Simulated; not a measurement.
**InP: density, localisation and related maps**

```
In P
1.0
     4.11155    0.00000    0.00000
    -2.05577    3.56070    0.00000
     0.00000    0.00000    6.75321
In P
2 2
Direct
  0.33333 0.66667 0.00032
  0.66667 0.33333 0.50032
  0.33333 0.66667 0.37468
  0.66667 0.33333 0.87468
```

Space group P6₃mc; a generated structure, not necessarily the stable one.

Method: DFT LDA, spin-orbit coupling, plane waves, PAW.

Core electrons are frozen (PAW), and the valence fields are smoothed inside the atomic spheres.

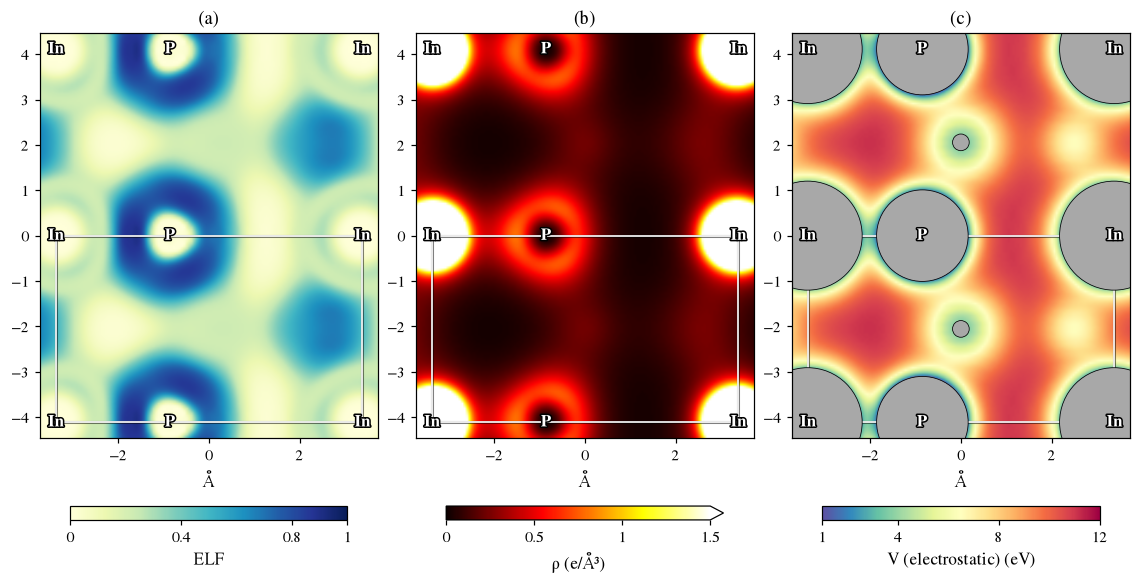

Figure 1. (a) ELF; (b) valence pseudo-density; (c) electrostatic potential energy of an electron on the (11̄0) plane of the conventional cell. Grey discs cover the atomic cores in the potential map.

### Describe what can be read from this map.

- Atoms in the plane: In and P.
- In–P (2.53 Å): ρ is about 0.46 e/Å³ halfway; the ELF peaks at about 0.90 in the valence shell of P, 0.8 Å from its nucleus, and is about 0.55 at the midpoint.
- Between the atoms the lowest density in this plane is 0.03 e/Å³.
- Outside the cores the potential energy rises away from the atoms and is highest about 2.3 Å from the nearest atoms; its zero is arbitrary.

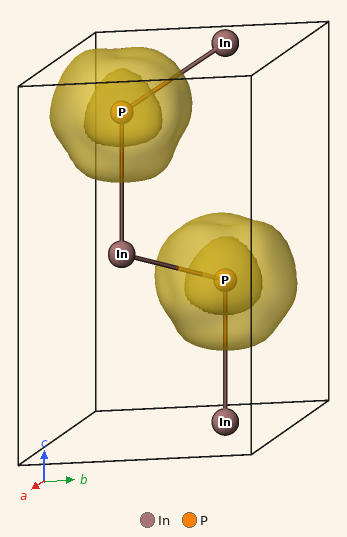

Figure 2. Isosurface of the ELF at 0.7 (yellow), seen slightly off an axis. Core shells and regions of very low density are left out. Sticks mark near contacts.

### What do the ELF domains correspond to?

The surface consists of two regions wrapped around P (the valence shell of each), counted in one cell of 4 atoms. Regions shared between cells count once.


In–P (2.52 Å): the ELF peaks at about 0.90 in the valence shell of P, 0.9 Å from its nucleus, and is about 0.55 at the midpoint.

### Metal or insulator at this level of theory?

It is gapped, with a Kohn–Sham gap of 0.61 eV on the k-point mesh (the band edges may lie off the mesh, which would make the gap smaller).

The LDA single point with spin-orbit coupling behind this (4 atoms in its input) took 26 s (wall time) on 4 threads of Arm Neoverse N1, with a peak memory of 0.8 GiB. The command was `dft run input.yaml --threads 4 --pin off --max-ram 8192MiB --backend cpu --events-out ev --progress --plain --runs-dir out`. The host was shared with other jobs. The program was a development build.
